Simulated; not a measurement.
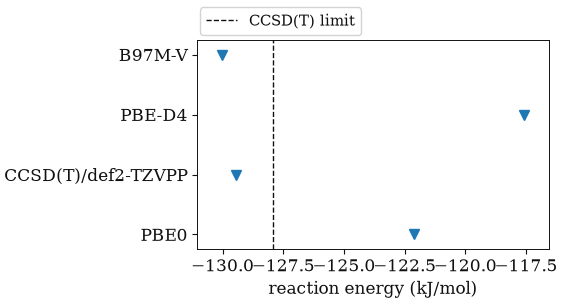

Electronic reaction energy of C₃H₈AlCl (C[CH](C)[AlH][Cl]) + SiNH₅ (N[SiH3]) → AlSiNH₅Cl ([SiH3][NH][AlH][Cl]) + C₃H₈ (CCC) (SMILES in brackets) at several levels (functionals in def2-TZVPP unless a basis is named), isolated molecules at PBE0-D4 triple-zeta geometries, minima by their frequencies, no zero-point or thermal terms. The line is frozen-core CCSD(T) at the basis limit (MP2 extrapolated from triple and quadruple zeta, plus CCSD(T) less MP2 in a smaller set). No dispersion term is added to PBE0. The distance of CCSD(T)/def2-TZVPP to the limit includes basis error.

### Which level comes closest to the line (CCSD(T) limit), and which misses most?

Closest CCSD(T)/def2-TZVPP (−129.4 kJ/mol), against −127.9 kJ/mol; farthest PBE-D4 (−117.6 kJ/mol).

### What do zero-point energy and temperature add?

Zero-point change 5.5 kJ/mol; at 298.15 K and 1 bar the CCSD(T) limit plus thermal terms gives an enthalpy of reaction of −124.4 and a free energy of −118.5 kJ/mol (harmonic PBE0-D4 modes, ideal gas).

Note: one conformer of each flexible molecule.
